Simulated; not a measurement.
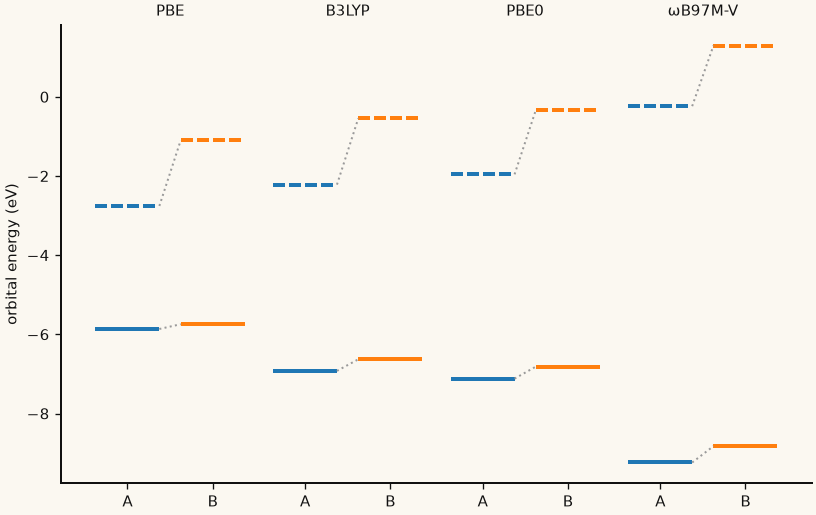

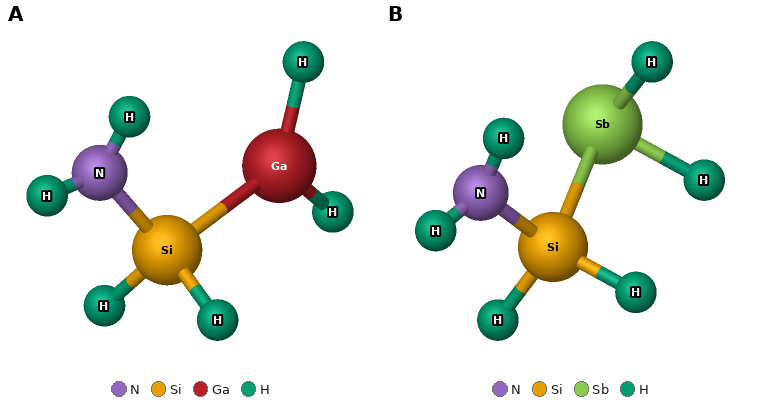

One change: A, GaSiNH₆ (SMILES N[SiH2][GaH2]), becomes B, SiSbNH₆ (SMILES N[SiH2][SbH2]). GaH₂ on Si is replaced by SbH₂. HOMO (solid) and LUMO (dashed) computed in def2-TZVPP at PBE0-D4/def2-TZVP geometries, both minima by their frequencies, gas phase. Empty levels above zero depend strongly on the basis.

> What does the change do to HOMO and LUMO?

PBE: the HOMO rises by 0.12 eV, the LUMO rises by 1.66 eV, and the separation goes from 3.11 to 4.65 eV. B3LYP: the HOMO rises by 0.29 eV, the LUMO rises by 1.67 eV, and the separation goes from 4.71 to 6.09 eV. PBE0: the HOMO rises by 0.30 eV, the LUMO rises by 1.63 eV, and the separation goes from 5.16 to 6.49 eV. ωB97M-V: the HOMO rises by 0.41 eV, the LUMO rises by 1.53 eV, and the separation goes from 9.00 to 10.12 eV.

> Do the functionals agree on the effect?

They agree on the direction for both levels; the HOMO shift lies between 0.12 and 0.41 eV and the LUMO shift between 1.53 and 1.67 eV, while the separations themselves differ by up to 5.9 eV between functionals.

Note: core potentials past krypton; spin-orbit coupling is left out, and with Sb it can shift these values.
